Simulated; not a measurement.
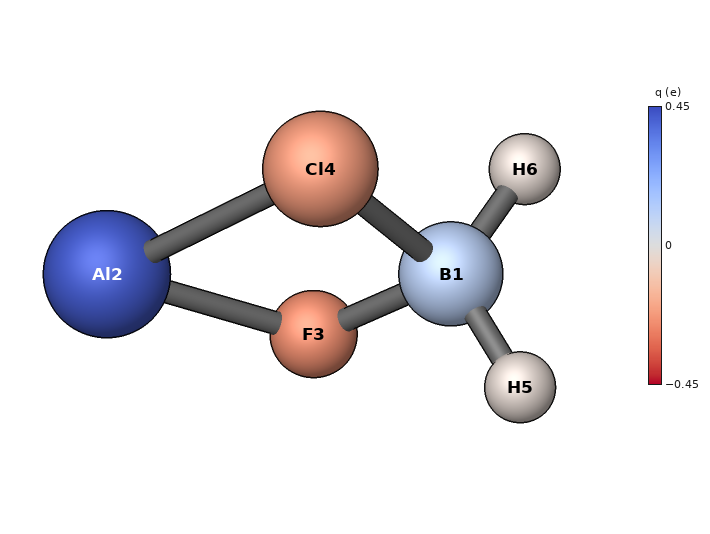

Atoms are coloured by their Mulliken charges. Computed geometry: PBE-D4/def2-SVP optimisation. No frequency run is at hand to confirm it as a minimum. Method: RKS PBE-D4/def2-SVP.

Q: Which atom carries the highest charge (most positive or least negative)?

A: Al2 (0.41 e).

Q: And the lowest?

A: F3 (−0.24 e).

Give the Mulliken charges atom by atom.

```
atom  value (e)
  B1       0.10
 Al2       0.41
  F3      −0.24
 Cl4      −0.22
  H5      −0.03
  H6      −0.03
```

Mulliken values depend strongly on the basis set and can even reverse the polarity of a bond.

Cost: the run behind this (6 atoms in its input) took 23 s on 2 threads of AMD EPYC 9R45. The host was shared, so the time is rough. The program was a development build.
